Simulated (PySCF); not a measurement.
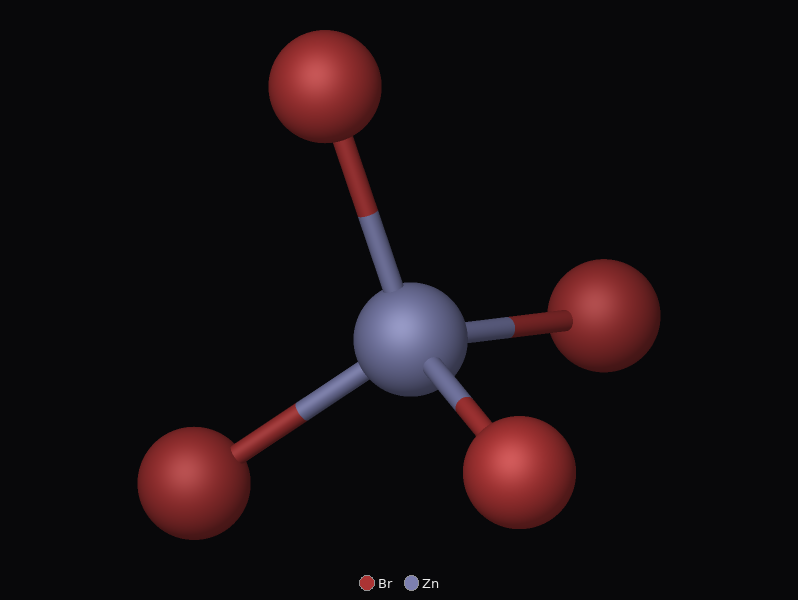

State: charge −2, singlet. The computed structure is the end point of a GFN2-xTB optimisation. No frequency run is at hand to confirm it as a minimum. Method: CAM-B3LYP/def2-SVPD, gas phase (PySCF 2.14.0).

What is the HOMO energy (Kohn–Sham orbital)?

−1.43 eV.

What is the mean static polarisability?

156.7 bohr³.

The geometry is semi-empirical. Around Br, Zn such bond lengths and angles can be off by a tenth of an ångström or more and by several degrees, and values that hang on the shape move with them.

Timing: the TDDFT CAM-B3LYP/def2-SVPD run behind this (5 atoms in its input) took 56 s of wall time on one thread (processor not recorded).
